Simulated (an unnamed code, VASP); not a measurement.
# MnFe10 (Fe(100)-(2x1)-Mn, hollow site): VASP beside the unnamed code, part 2 of 2

Aim: how closely do two programs agree when they are given the same cell, functional and k mesh?  The structure shown is the end of the unnamed-code relaxation below.

VASP 6.6.1 and the unnamed code.

So far: The starting structure; the unnamed code: relaxation, LDA.

In doubt: warnings of the run leave room for a lower electronic state, so energies may not be the lowest and differences between runs may mislead.

## (3) VASP: single point, LDA

Level of this step: LDA, spin-polarised from a ferromagnetic start; plane waves and PAW (Fe, Mn_pv) (VASP).

The same cell, functional (in two slightly different forms), mesh and smearing now go to VASP, with its own data sets and cutoff.

Lines of VASP's logs that name or quote its potential files are left out.

Input file INCAR:

```
SYSTEM = MnFe10
PREC = Accurate
ENCUT = 400
EDIFF = 1E-06
NELM = 100
ISMEAR = -1
SIGMA = 0.1
LREAL = .FALSE.
ALGO = Normal
GGA = CA
NBANDS = 78
ISPIN = 2
MAGMOM = 2.89 2.89 2.18 2.12 2.13 2.13 1.95 1.83 1.96 1.96 3.04
LASPH = .TRUE.
LMAXMIX = 4
LORBIT = 11
LWAVE = .FALSE.
LCHARG = .FALSE.
KPAR = 4
ISIF = 0
LDIPOL = .TRUE.
IDIPOL = 3
DIPOL = 0.5 0.5 0.47
LVHAR = .TRUE.
```

Input file POSCAR:

```
MnFe10
1.0
    5.7400000000      0.0000000000      0.0000000000
    0.0000000000      2.8700000000      0.0000000000
    0.0000000000      0.0000000000     24.6160101279
Fe Mn
10 1
Direct
    0.0000000000      0.0000000000      0.3453037253
    0.5000000000      0.0000000000      0.3453037253
    0.2500000000      0.5000000000      0.4035991190
    0.7500000000      0.5000000000      0.4035991190
    0.9979872817      0.0000000000      0.4561048447
    0.5020127183      0.0000000000      0.4561048447
    0.2500000000      0.5000000000      0.5095957081
    0.7500000000      0.5000000000      0.5121831788
    0.9988661849      0.0000000000      0.5613675989
    0.5011338151      0.0000000000      0.5613675989
    0.2500000000      0.5000000000      0.6140131186
```

Input file KPOINTS:

```
Automatic mesh
0
Gamma
5 10 1
0 0 0
```

The projector-augmented-wave data sets are Fe and Mn_pv (LDA family, release 64).

On the command line:

```sh
mpirun -np 4 vasp_std
```

Numbers of over 12 decimals in the logs are rounded to 6 here.

The log of the run:

```text
[banner, memory and clock lines left out]
running    4 mpi-ranks, on    1 nodes
 distrk:  each k-point on    1 cores,    4 groups
 distr:  one band on    1 cores,    1 groups

 POSCAR found type information on POSCAR FeMn
 POSCAR found :  2 types and      11 ions
 LDA part: xc-table for (Slater(with rela. corr.)+CA(PZ))
 , standard interpolation
 POSCAR, INCAR and KPOINTS ok, starting setup
 FFT: planning ... GRIDC
 FFT: planning ... GRID_SOFT
 FFT: planning ... GRID
 WAVECAR not read
 entering main loop
       N       E                     dE             d eps       ncg     rms          rms(c)
DAV:   1     0.727755514150E+03    0.72776E+03   -0.34588E+04  6192   0.959E+02
DAV:   2    -0.588645639822E+02   -0.78662E+03   -0.72875E+03  5622   0.291E+02
DAV:   3    -0.107150343932E+03   -0.48286E+02   -0.43348E+02  6072   0.105E+02
DAV:   4    -0.108590703845E+03   -0.14404E+01   -0.14266E+01  6450   0.209E+01
DAV:   5    -0.108617754937E+03   -0.27051E-01   -0.27033E-01  6392   0.240E+00    0.386E+01
DAV:   6    -0.204696354844E+03   -0.96079E+02   -0.18179E+02  9016   0.192E+02    0.114E+02
DAV:   7    -0.127938434702E+03    0.76758E+02   -0.10912E+02  8534   0.107E+02    0.829E+01
DAV:   8    -0.151625968298E+03   -0.23688E+02   -0.11628E+02  9710   0.118E+02    0.887E+01
DAV:   9    -0.131602190315E+03    0.20024E+02   -0.11043E+02  9062   0.106E+02    0.769E+01
DAV:  10    -0.995250231434E+02    0.32077E+02   -0.47770E+01  8372   0.713E+01    0.481E+01
DAV:  11    -0.101842881494E+03   -0.23179E+01   -0.38185E+01  8350   0.844E+01    0.521E+01
DAV:  12    -0.947524665887E+02    0.70904E+01   -0.17580E+01  7934   0.544E+01    0.381E+01
DAV:  13    -0.920502290461E+02    0.27022E+01   -0.12421E+01  7836   0.354E+01    0.253E+01
DAV:  14    -0.913718939536E+02    0.67834E+00   -0.51574E+00  7764   0.281E+01    0.183E+01
[...]
DAV:  40    -0.943212792868E+02   -0.38302E-04   -0.34635E-06  5422   0.215E-02    0.246E-02
DAV:  41    -0.943212996015E+02   -0.20315E-04   -0.22041E-06  4670   0.142E-02    0.175E-02
DAV:  42    -0.943213318047E+02   -0.32203E-04   -0.24273E-06  4816   0.104E-02    0.122E-02
DAV:  43    -0.943213552791E+02   -0.23474E-04   -0.14351E-06  4544   0.685E-03    0.139E-02
DAV:  44    -0.943213711157E+02   -0.15837E-04   -0.11846E-06  4260   0.849E-03    0.118E-02
DAV:  45    -0.943213795818E+02   -0.84661E-05   -0.62974E-07  4230   0.529E-03    0.855E-03
DAV:  46    -0.943213832191E+02   -0.36373E-05   -0.45544E-07  3980   0.383E-03    0.451E-03
DAV:  47    -0.943213838229E+02   -0.60383E-06   -0.31770E-07  3912   0.329E-03
   1 F= -.94321384E+02 E0= -.94067660E+02  d E =-.507447E+00  mag=    25.2342
```

OUTCAR, selected parts (step 3):

```text
ion  position               nearest neighbor table
   1  0.000  0.000  0.345-   3 2.49   4 2.49   3 2.49   4 2.49   5 2.73   2 2.87   2 2.87
   2  0.500  0.000  0.345-   3 2.49   4 2.49   3 2.49   4 2.49   6 2.73   1 2.87   1 2.87
   3  0.250  0.500  0.404-   5 2.41   6 2.41   5 2.41   6 2.41   1 2.49   2 2.49   1 2.49   2 2.49
                             7 2.61   4 2.87   4 2.87
   4  0.750  0.500  0.404-   5 2.40   6 2.40   5 2.40   6 2.40   1 2.49   2 2.49   1 2.49   2 2.49
                             8 2.67   3 2.87   3 2.87
   5  0.998  0.000  0.456-   4 2.40   4 2.40   3 2.41   3 2.41   7 2.43   7 2.43   8 2.45   8 2.45
                             9 2.59   1 2.73   6 2.85   6 2.89
   6  0.502  0.000  0.456-   4 2.40   4 2.40   3 2.41   3 2.41   7 2.43   7 2.43   8 2.45   8 2.45
                            10 2.59   2 2.73   5 2.85   5 2.89
   7  0.250  0.500  0.510-   9 2.40  10 2.40   9 2.40  10 2.40   5 2.43   6 2.43   5 2.43   6 2.43
                            11 2.57   3 2.61   8 2.87   8 2.87
   8  0.750  0.500  0.512-   9 2.36  10 2.36   9 2.36  10 2.36   5 2.45   6 2.45   5 2.45   6 2.45
                             4 2.67   7 2.87   7 2.87
   9  0.999  0.000  0.561-   8 2.36   8 2.36   7 2.40   7 2.40  11 2.41  11 2.41   5 2.59  10 2.86
                            10 2.88
  10  0.501  0.000  0.561-   8 2.36   8 2.36   7 2.40   7 2.40  11 2.41  11 2.41   6 2.59   9 2.86
                             9 2.88
  11  0.250  0.500  0.614-   9 2.41  10 2.41   9 2.41  10 2.41   7 2.57

  LATTYP: Found a simple orthorhombic cell.
 ALAT       =     2.8700000000
 B/A-ratio  =     2.0000000000
 C/A-ratio  =     8.5770070132

 Subroutine GETGRP returns: Found  4 space group operations
 (whereof  2 operations were pure point group operations)

The static configuration has the point symmetry C_1h.
 The point group associated with its full space group is C_2v.

 Found     18 irreducible k-points:

   k-points           NKPTS =     18   k-points in BZ     NKDIM =     18   number of bands    NBANDS=     78

   dimension x,y,z NGX =    40 NGY =   20 NGZ =  162
   dimension x,y,z NGXF=    80 NGYF=   40 NGZF=  324

   ENCUT  =  400.0 eV  29.40 Ry    5.42 a.u.   9.36  4.68 40.14*2*pi/ulx,y,z

   NELECT =      93.0000    total number of electrons

 k-points in reciprocal lattice and weights: Automatic mesh
   0.00000000  0.00000000  0.00000000       0.020
   0.20000000  0.00000000  0.00000000       0.040
   0.40000000  0.00000000  0.00000000       0.040
   0.00000000  0.10000000  0.00000000       0.040
   0.20000000  0.10000000  0.00000000       0.080
   0.40000000  0.10000000  0.00000000       0.080
   0.00000000  0.20000000  0.00000000       0.040
   0.20000000  0.20000000  0.00000000       0.080
   0.40000000  0.20000000  0.00000000       0.080
[...]
0.20000000  0.50000000  0.00000000       0.040
   0.40000000  0.50000000  0.00000000       0.040

 dipolmoment           0.000000      0.000000      0.002945 electrons x Angstroem

 average (electrostatic) potential at core
       1 -50.7565       2 -50.7565       3 -50.5325       4 -50.5673       5 -50.6832
       6 -50.6832       7 -50.6850       8 -50.6566       9 -50.5077      10 -50.5077
      11 -75.6426

 E-fermi :  -0.9704

 spin component 1
 k-point     1 :       0.0000    0.0000    0.0000
  band No.  band energies     occupation
    ...
     54      -1.4010      0.98669
     55      -1.2667      0.95087
     56      -1.1014      0.78751
     57      -1.0734      0.73692
     58      -0.9754      0.51257
     59      -0.8198      0.18161
     60      -0.7390      0.09000
     61      -0.7301      0.08292
     62      -0.6162      0.02815
     63      -0.5235      0.01133
    ...

 k-point     2 :       0.2000    0.0000    0.0000
  band No.  band energies     occupation
    ...
     55      -1.4748      0.99360
     56      -1.3328      0.97401
     57      -1.2166      0.92145
     58      -1.2147      0.92007
     59      -1.1407      0.84594
     60      -0.9153      0.36565
     61      -0.8877      0.30433
     62      -0.7731      0.12209
     63      -0.5669      0.01738
     64      -0.5299      0.01206
    ...

 k-point     3 :       0.4000    0.0000    0.0000
  band No.  band energies     occupation
    ...
     56      -1.5330      0.99641
     57      -1.5220      0.99599
     58      -1.4551      0.99221
     59      -1.2403      0.93699
     60      -1.1474      0.85443
     61      -0.8251      0.18962
     62      -0.7957      0.14838
     63      -0.5525      0.01509
     64      -0.4815      0.00747
     65      -0.4670      0.00647
    ...

 k-point     4 :       0.0000    0.1000    0.0000
  band No.  band energies     occupation
    ...
     55      -1.3656      0.98115
     56      -1.3510      0.97824
     57      -1.2509      0.94295
     58      -1.1656      0.87564
     59      -1.1482      0.85540
     60      -0.8964      0.32291
     61      -0.7101      0.06892
     62      -0.6512      0.03948
     63      -0.5498      0.01468
     64      -0.5011      0.00907
    ...

 k-point     5 :       0.2000    0.1000    0.0000
  band No.  band energies     occupation
    ...
     55      -1.5194      0.99589
     56      -1.4530      0.99204
     57      -1.3357      0.97475
     58      -1.1431      0.84902
     59      -1.1014      0.78754
     60      -0.9648      0.48590
     61      -0.9252      0.38890
     62      -0.7614      0.11004
     63      -0.6710      0.04768
     64      -0.4761      0.00708
    ...

 k-point     6 :       0.4000    0.1000    0.0000
  band No.  band energies     occupation
    ...
     56      -1.4965      0.99483
     57      -1.4160      0.98853
     58      -1.3283      0.97286
     59      -1.1365      0.84035
     60      -0.9755      0.51268
     61      -0.9152      0.36536
     62      -0.8406      0.21444
     63      -0.6357      0.03400
     64      -0.5947      0.02282
     65      -0.1926      0.00042
    ...

  energy-cutoff  :      400.00
  volume of cell :      405.52
      direct lattice vectors                 reciprocal lattice vectors
     5.740000000  0.000000000  0.000000000     0.174216028  0.000000000  0.000000000
     0.000000000  2.870000000  0.000000000     0.000000000  0.348432056  0.000000000
     0.000000000  0.000000000 24.616010128     0.000000000  0.000000000  0.040623968

 POSITION                                       TOTAL-FORCE (eV/Angst)
 -----------------------------------------------------------------------------------
      0.00000      0.00000      8.50000         0.017129      0.000000      1.100514
      2.87000      0.00000      8.50000        -0.017129      0.000000      1.100514
      1.43500      1.43500      9.93500         0.000000      0.000000     -1.124348
      4.30500      1.43500      9.93500         0.000000      0.000000     -0.908728
      5.72845      0.00000     11.22748         0.008739      0.000000     -0.027539
      2.88155      0.00000     11.22748        -0.008739      0.000000     -0.027539
      1.43500      1.43500     12.54421         0.000000      0.000000      0.030884
      4.30500      1.43500     12.60791         0.000000      0.000000      0.020758
      5.73349      0.00000     13.81863         0.073126      0.000000      0.001030
      2.87651      0.00000     13.81863        -0.073126      0.000000      0.001030
      1.43500      1.43500     15.11455         0.000000      0.000000     -0.166577
 -----------------------------------------------------------------------------------
    total drift:                               -0.000000      0.000000      0.008922

  FREE ENERGIE OF THE ION-ELECTRON SYSTEM (eV)
  ---------------------------------------------------
  free  energy   TOTEN  =       -94.3213838229 eV

  energy  without entropy=      -93.8139367544  energy(sigma->0) =      -94.06766029

 vacuum level on the upper side and lower side of the slab         3.305         3.272

 total charge
# of ion       s       p       d       tot
------------------------------------------
    1        0.443   0.311   6.159   6.912
    2        0.443   0.311   6.159   6.912
    3        0.488   0.527   6.291   7.306
    4        0.491   0.528   6.294   7.313
    5        0.508   0.564   6.294   7.366
    6        0.508   0.564   6.294   7.366
    7        0.511   0.584   6.312   7.407
    8        0.516   0.554   6.315   7.384
    9        0.496   0.469   6.300   7.266
   10        0.496   0.469   6.300   7.266
   11        0.385   6.178   5.104  11.668
--------------------------------------------------
tot          5.287  11.058  67.821  84.166

 magnetization (x)
# of ion       s       p       d       tot
------------------------------------------
    1        0.007   0.008   2.836   2.851
    2        0.007   0.008   2.836   2.851
    3       -0.015  -0.030   2.141   2.096
    4       -0.014  -0.028   2.076   2.034
    5       -0.006  -0.027   2.094   2.061
    6       -0.006  -0.027   2.094   2.061
    7       -0.013  -0.031   1.906   1.862
    8       -0.005  -0.021   1.809   1.783
    9       -0.008  -0.007   1.882   1.867
   10       -0.008  -0.007   1.882   1.867
   11        0.011   0.022   3.032   3.065
--------------------------------------------------
tot         -0.049  -0.140  24.589  24.400

[... 6 further parts left out ...]
```

## (4) Side by side

Known differences besides the PAW data sets themselves: VASP starts from the moments at which the unnamed code ended; the two LDA forms differ slightly; the data sets hold 175 valence electrons in the unnamed code (default PAW (the set named soft_2) files) and 93 in VASP; the cutoff is 420 eV in the unnamed code and 400 eV in VASP; the unnamed code makes its cores anew for this functional, VASP keeps those of its LDA data sets; site moments are counted in spheres of each program's own size. Total energies have different zeros and are not compared.

Compared:

```tsv
quantity	unnamed code	VASP	difference
total moment (μB)	25.91	25.23	+0.67
moment on Mn11 (μB)	3.04	3.06	-0.02
moment on Fe1 (μB)	2.89	2.85	+0.04
moment on Fe2 (μB)	2.89	2.85	+0.04
moment on Fe3 (μB)	2.18	2.10	+0.08
moment on Fe5 (μB)	2.13	2.06	+0.07
moment on Fe6 (μB)	2.13	2.06	+0.07
moment on Fe4 (μB)	2.12	2.03	+0.08
moment on Fe9 (μB)	1.96	1.87	+0.09
work function, lower of the two faces (eV)	4.21	4.24	-0.03
work function, higher of the two faces (eV)	4.25	4.28	-0.02
```

Forces on 10 of the 11 atoms, picked by the larger force of the two programs (eV/Å; atoms numbered as in POSCAR):

```tsv
atom	unnamed code x, y, z	VASP x, y, z
Fe1	0.022, 0.000, 1.055	0.017, 0.000, 1.101
Fe2	-0.022, 0.000, 1.055	-0.017, 0.000, 1.101
Fe3	0.000, 0.000, -1.170	0.000, 0.000, -1.124
Fe4	0.000, 0.000, -0.937	0.000, 0.000, -0.909
Fe5	0.001, 0.000, 0.001	0.009, 0.000, -0.028
Fe6	-0.001, 0.000, 0.001	-0.009, 0.000, -0.028
Fe7	0.000, 0.000, -0.001	0.000, 0.000, 0.031
Fe9	-0.001, 0.000, -0.001	0.073, 0.000, 0.001
Fe10	0.001, 0.000, -0.001	-0.073, 0.000, 0.001
Mn11	0.000, 0.000, 0.000	0.000, 0.000, -0.167
```

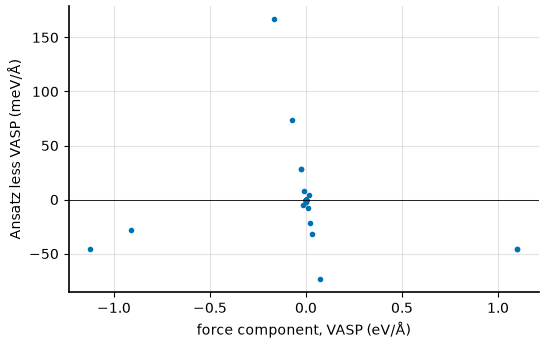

Difference of the force components against their size.

The forces differ by 39 meV/Å r.m.s., which is 10.4 % of the r.m.s. force of 0.37 eV/Å (both taken over all components).

## (5) Further runs

The difference is large enough to ask for its cause, so further runs change the set-up of one program at a time, as the table lists.

```tsv
run	r.m.s. force difference (% of the r.m.s. force)
as above	10
VASP with GGA = PW92, the form of LDA that the unnamed code uses	2.2
VASP with the data sets Fe_sv_GW and Mn_sv_GW and a cutoff of 630 eV	11
```

## (6) Summary of results

| Item | Value |
| --- | --- |
| r.m.s. force difference (single point, LDA) | 10 % of the r.m.s. force |

The r.m.s. force difference is 10 % of the r.m.s. force (single point, LDA), beyond the 3 % picked in this series as the mark of a large difference. For single point, LDA: with VASP with GGA = PW92, the form of LDA that the unnamed code uses the r.m.s. force difference shrinks in size, from 10 to 2.2 % of the r.m.s. force. How closely two codes agree says nothing of how well the functional describes the real material.

[Lines on the potential files, build, host, timing and source positions are cut from VASP's logs without a mark.]

[Logs are printed without paths, hosts, clocks, repeated set-up lines and the standing remarks that a program may print on its own settings, such as how far it seeks lower states.]

[Hosts, paths, dates, database ids (printed as entryN), source tags and the programs' standing remarks are cut or masked in the printed files.]
